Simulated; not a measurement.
# Calculations on C3H6FN

### Relaxation

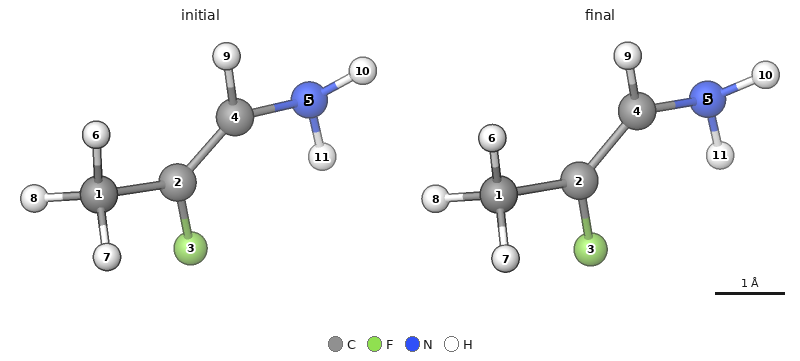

The structure of C$_{3}$H$_{6}$FN before (left) and after (right) a relaxation, at one scale.

A ball-and-stick model, seen from a free direction.

The run was meant to prepare an end point of a later path (inversion) calculation, from a guessed geometry; whether the relaxed structure still is that end point isn't judged here.

These are results of an electronic-structure code, RHF/def2-SVP, not measurements. Set-up: no spin polarisation; force threshold 0.015 eV/Å; at most 40 steps.

Q: Describe what moved and what it gained.

A: Over 6 geometry steps the energy falls by 45.0 kJ/mol. The largest force component goes from 7.3 to 0.013 eV/Å. The largest move after the best rigid fit is that of C4, 0.10 Å. Largest moves by element: C 0.10 Å, H 0.09 Å, F 0.08 Å, N 0.03 Å. Near-neighbour distances that change, for instance: C4–H9 1.159 → 1.082 Å, C1–H6 1.164 → 1.089 Å, C2–C4 1.269 → 1.320 Å, C1–H8 1.058 → 1.092 Å. Among the angles between lasting bonds that change: N5–C4–H9 109.6° → 115.9°, H10–N5–H11 115.9° → 110.7°, H6–C1–H7 103.9° → 108.7°. Cost: 26 s on 1 thread of Intel(R) Xeon(R) Platinum 8259CL CPU @ 2.50GHz (Skylake/Cascade Lake), on a shared host, peak memory 0.2 GiB.

### Relaxation

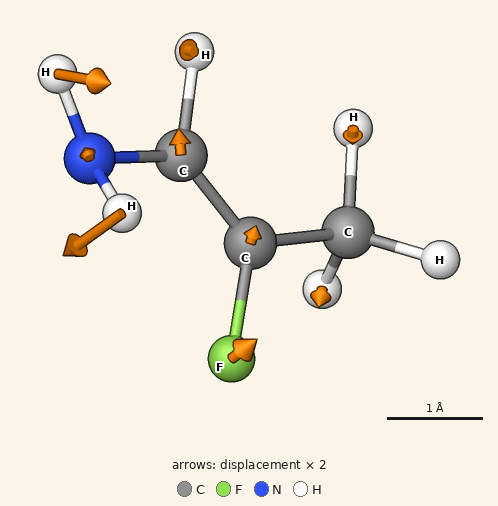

This is a relaxation of C$_{3}$H$_{6}$FN. The starting structure is drawn; orange arrows show the displacements, magnified 2 times. The two geometries are superimposed by the best rigid fit.

The picture is a ball-and-stick view, seen from a free direction.

The run was meant to prepare an end point of a later path (inversion) calculation, from a guessed geometry; whether the relaxed structure still is that end point isn't judged here.

Computed with RHF/def2-SVP. Set-up: no spin polarisation; force threshold 0.015 eV/Å; at most 40 steps.

Atoms of which element are displaced furthest, and by how much?

Answer. Hydrogen: up to 0.48 Å, against 0.21 Å for fluorine.

What did the optimiser do to the structure, and how much energy did it gain?

Answer. The largest move after the best rigid fit is that of an H atom, 0.48 Å. Largest moves by element: H 0.48 Å, F 0.21 Å, C 0.15 Å, N 0.08 Å. Some distances before and after: C–H 1.159 → 1.082 Å, C–C 1.269 → 1.320 Å, C–H 1.058 → 1.092 Å, C–H 1.115 → 1.092 Å. Among the angles between lasting bonds that change: N–C–H 109.6° → 115.9°, H–N–H 115.9° → 110.6°, C–C–N 130.5° → 125.7°. Among other motions, groups turn about C–N by about 35°. After 9 geometry steps the energy has fallen by 55.2 kJ/mol. The largest force component goes from 7.4 to 0.01 eV/Å. Cost: 34 s on 1 thread of Intel(R) Xeon(R) Platinum 8259CL CPU @ 2.50GHz (Skylake/Cascade Lake), with other jobs on the host, peak memory 0.21 GiB.

### Path

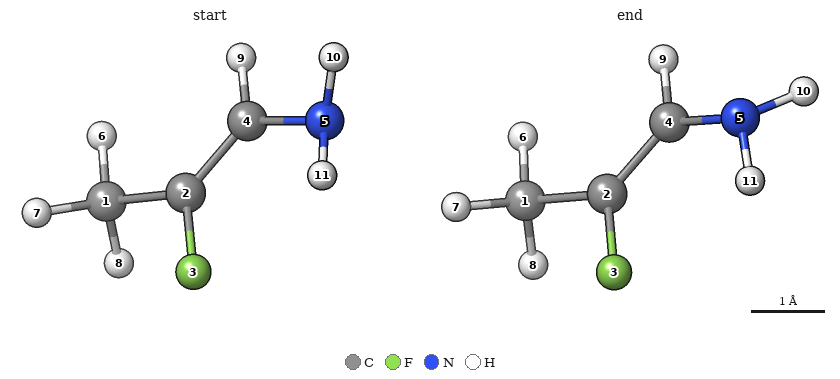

The two relaxed end points of a path for C3H6FN. The picture is a ball-and-stick view, seen from a free direction.

These are results of RHF/def2-SVP, not measurements.

Set-up: 7 movable images; climbing image; force threshold 0.05 eV/Å; iteration limit 50.

Start:
```xyz
11

C     0.6871    1.1676    1.0731
C     0.4249    0.0278    0.1519
F     1.5349   -0.6694   -0.1458
C    -0.7251   -0.3693   -0.3609
N    -0.9165   -1.5056   -1.1443
H    -0.2308    1.7152    1.2800
H     1.4137    1.8552    0.6347
H     1.1002    0.8109    2.0193
H    -1.6167    0.1920   -0.1162
H    -1.5457   -1.3637   -1.9103
H    -0.0605   -1.9177   -1.4609
```

End:
```xyz
11

C     0.6789    1.1424    1.1049
C     0.4298    0.0436    0.1314
F     1.5304   -0.6825   -0.1294
C    -0.6919   -0.2656   -0.4925
N    -0.8352   -1.2509   -1.4676
H    -0.2371    1.6957    1.3041
H     1.4282    1.8371    0.7188
H     1.0571    0.7402    2.0473
H    -1.5743    0.3237   -0.2823
H    -1.6789   -1.7830   -1.3775
H    -0.0415   -1.8577   -1.5365
```

**What barrier does the band find between them, and by what path?**

The barrier is about 0.085 eV in both directions, with image 4 at the top; the ends have the same energy. The motion is an umbrella inversion at N5. No bond forms or breaks between the ends. Bond angles that change up to the highest image, for instance: H10–N5–H11 110.7° → 118.7°, C4–N5–H10 113.6° → 120.9°. The band converged in 7 iterations. The largest component of the band force went from 7.3 to 0.022 eV/Å. The climbing image converged on the top of the path. Its vibrational analysis gives one imaginary mode (545i cm⁻¹), as a transition state must have.

Energies of the converged images:

```json
{"image": "0", "path (Å)": "0.00", "E (eV)": "0.000"}
{"image": "1", "path (Å)": "0.13", "E (eV)": "0.004"}
{"image": "2", "path (Å)": "0.27", "E (eV)": "0.020"}
{"image": "3", "path (Å)": "0.40", "E (eV)": "0.059"}
{"image": "4", "path (Å)": "0.53", "E (eV)": "0.085"}
{"image": "5", "path (Å)": "0.67", "E (eV)": "0.058"}
{"image": "6", "path (Å)": "0.80", "E (eV)": "0.019"}
{"image": "7", "path (Å)": "0.94", "E (eV)": "0.004"}
{"image": "8", "path (Å)": "1.07", "E (eV)": "0.000"}
```

The geometry at the top of the path:

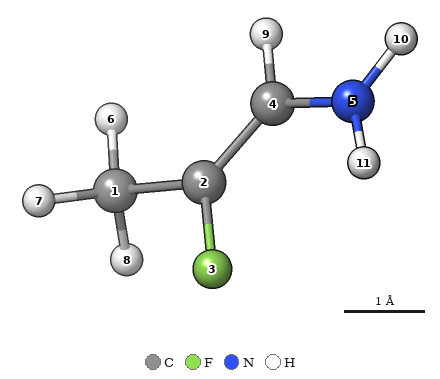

The run took 3.1 min on 1 thread of Intel(R) Xeon(R) Platinum 8259CL CPU @ 2.50GHz (Skylake/Cascade Lake), with other jobs on the host, peak memory 0.22 GiB.
